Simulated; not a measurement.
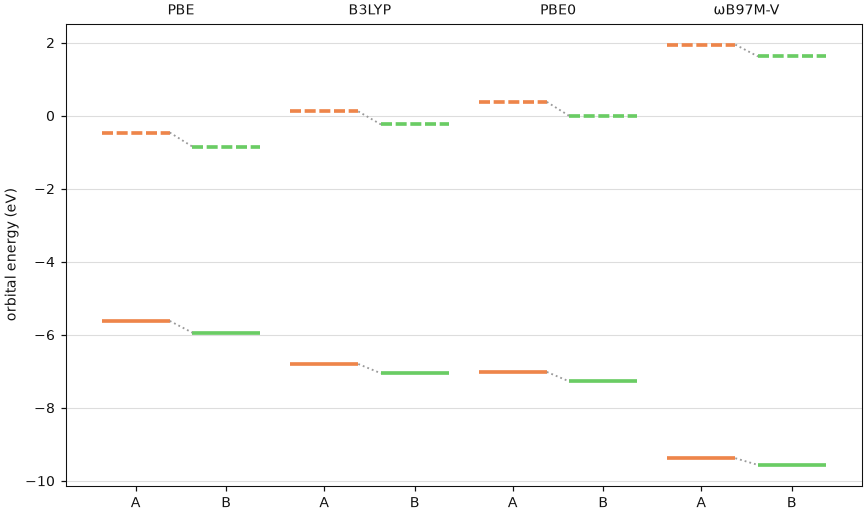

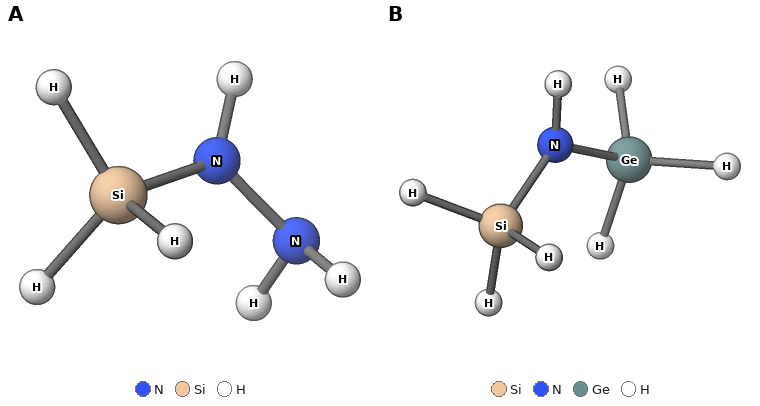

One change: A, SiN₂H₆ (SMILES NN[SiH3]), becomes B, GeSiNH₇ (SMILES [SiH3][NH][GeH3]). NH₂ on N is replaced by GeH₃. HOMO (solid) and LUMO (dashed) computed in def2-TZVPP at PBE0-D4/def2-TZVP geometries, both minima by their frequencies, gas phase. Empty levels above zero depend strongly on the basis.

What does the change do to HOMO and LUMO?

Answer. PBE: the HOMO falls by 0.32 eV, the LUMO falls by 0.39 eV, and the separation goes from 5.16 to 5.10 eV. B3LYP: the HOMO falls by 0.25 eV, the LUMO falls by 0.36 eV, and the separation goes from 6.92 to 6.81 eV. PBE0: the HOMO falls by 0.26 eV, the LUMO falls by 0.39 eV, and the separation goes from 7.40 to 7.27 eV. ωB97M-V: the HOMO falls by 0.18 eV, the LUMO falls by 0.32 eV, and the separation goes from 11.33 to 11.19 eV.

Do the functionals agree on the effect?

Answer. They agree on the direction for both levels; the HOMO shift lies between −0.32 and −0.18 eV and the LUMO shift between −0.39 and −0.32 eV, while the separations themselves differ by up to 6.2 eV between functionals.
